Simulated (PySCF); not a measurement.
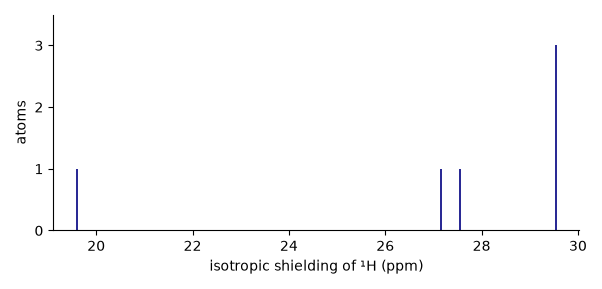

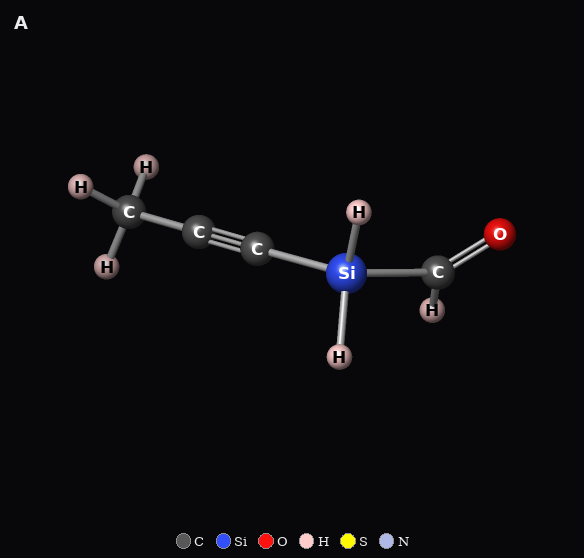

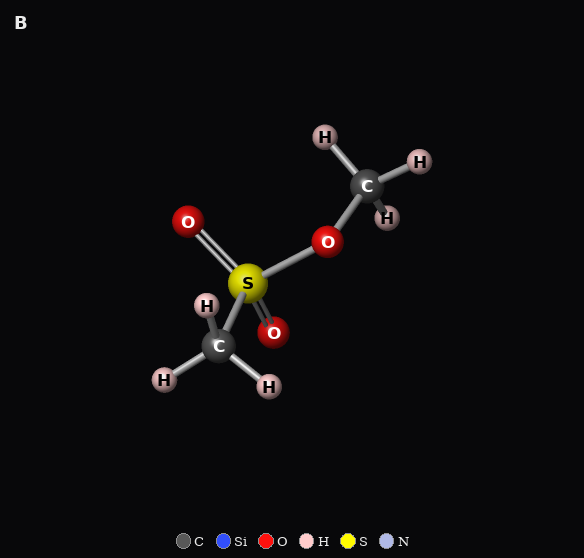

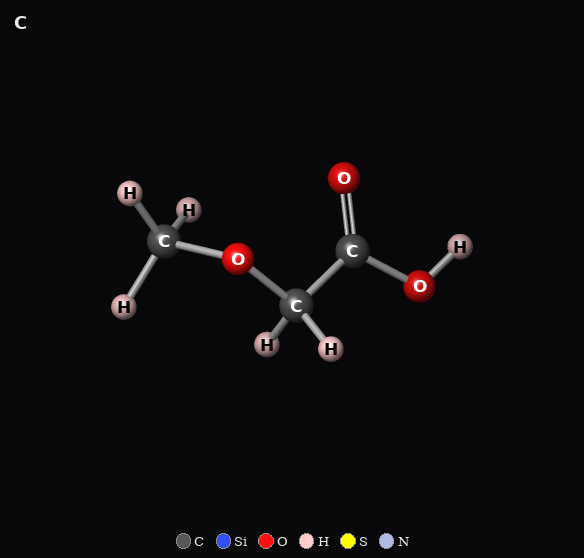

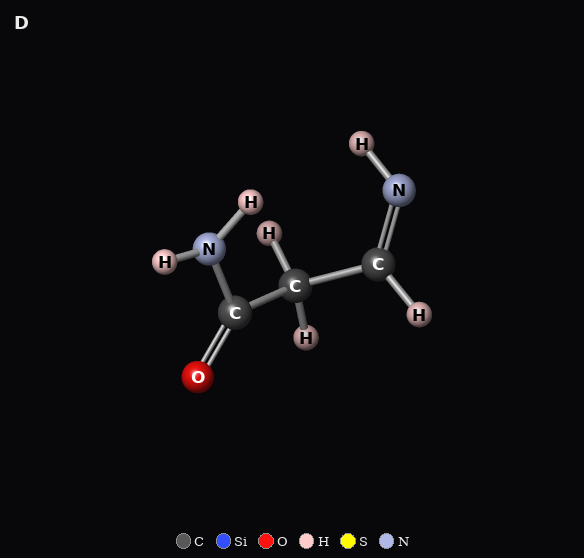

The sticks are computed shieldings of one of the molecules, for one fixed geometry (GFN2-xTB) with near-equal lines merged to their mean. Low shielding means a high chemical shift. Method: GIAO PBE0/pcSseg-1 NMR shielding, non-relativistic, gas phase (PySCF 2.14.0).

**Which molecule gives this pattern?**

A, `CC#C[SiH2]C=O`. Its 6 H atoms give lines at 19.60, 27.16, 27.55, 29.54 (3 atoms) ppm.

The geometry is semi-empirical. Around Si such bond lengths and angles can be off by a tenth of an ångström or more and by several degrees, and values that hang on the shape move with them.

Timing: 4 timed runs behind this (PBE0/pcSseg-1 NMR shielding; inputs of 12 atoms) took 9.9 to 17 s of wall time each, on one thread (processor not recorded).
